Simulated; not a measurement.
Single-point calculation of SiH3O

- system: SiH3O, multiplicity 2
- method: B3LYP/def2-SVP, UKS

The geometry was optimised with B3LYP/def2-SVP.

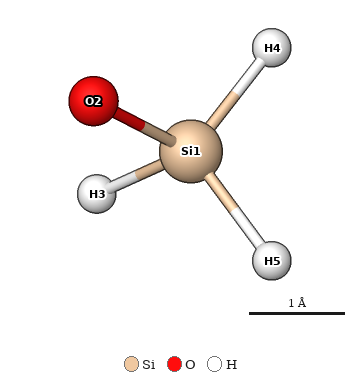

The structure (ball-and-stick view, seen at a tilt; atoms are numbered from 1 in the order of the input). Bond lengths as drawn: H–Si 1.49 to 1.50 Å and O–Si 1.68 Å.

Input
```yaml
crystal:
  periodic: [false, false, false]
  atoms:
    - {symbol: Si, position_ang: [-0.561830, 0.782121, 0.331497]}
    - {symbol: O, position_ang: [0.043196, -0.702764, -0.168871]}
    - {symbol: H, position_ang: [-1.178765, 0.411021, 1.647556]}
    - {symbol: H, position_ang: [0.505935, 1.800768, 0.543651]}
    - {symbol: H, position_ang: [-1.608636, 1.319655, -0.583732]}
basis:
  gaussian: {orbitals: def2-SVP}
magnetization: {spin_polarized: true, initial_magnetization: 1}
hamiltonian: {xc: {name: B3LYP}}
```

Run on 1 thread of Arm Neoverse V2, 24 GiB of memory available, shared host.

Command:
```bash
dft run job.yaml --threads 1 --pin off --max-ram 3480MiB --events-out events.jsonl --progress --plain --runs-dir runs
```

Log
```
Functional definition: B3LYP
  name "B3LYP"
  parameter a0 = 0.2
  parameter ax = 0.72
  parameter ac = 0.81
  exchange = (1 - a0 - ax)*slater_x + ax*b88_x + a0*exact_x
  correlation = (1 - ac)*vwn_rpa_c + ac*lyp_c
448 factors; integrals over basis functions are off by at most 1.1e-3 eV
mean field evaluation 1: about -9963.0578 eV, gradient 3.3e1 eV
mean field evaluation 2: about -9932.9075 eV, gradient 8.7e1 eV
mean field evaluation 4: about -9968.1779 eV, gradient 2.6e0 eV
mean field evaluation 8: about -9968.2353 eV, gradient 1.8e-1 eV
mean field evaluation 16: about -9968.2356 eV, gradient 1.0e-3 eV
mean field evaluation 32: about -9968.2356 eV, gradient 3.8e-6 eV
mean field -9968.23558504 eV, -366.3259010376 hartree, gradient 3.8e-6 eV, S^2 0.753843; 2 other end points of the search recorded, 0 dependent functions left out
reference -9968.23577192 eV, -366.3259079052 hartree; 13, 12 occupied and 34, 35 virtual orbitals, 448 factors
Total energy: -9968.23577192 eV, -366.3259079052 hartree
```

Results in brief

| quantity | value |
| --- | --- |
| outcome | converged |
| total energy | −366.325908 hartree |
| basis functions | 47 |
| ⟨S²⟩ | 0.754 |
| SCF solution under orbital rotations | stable |
| wall time | 2.4 s |
| peak memory | 0.1 GiB |
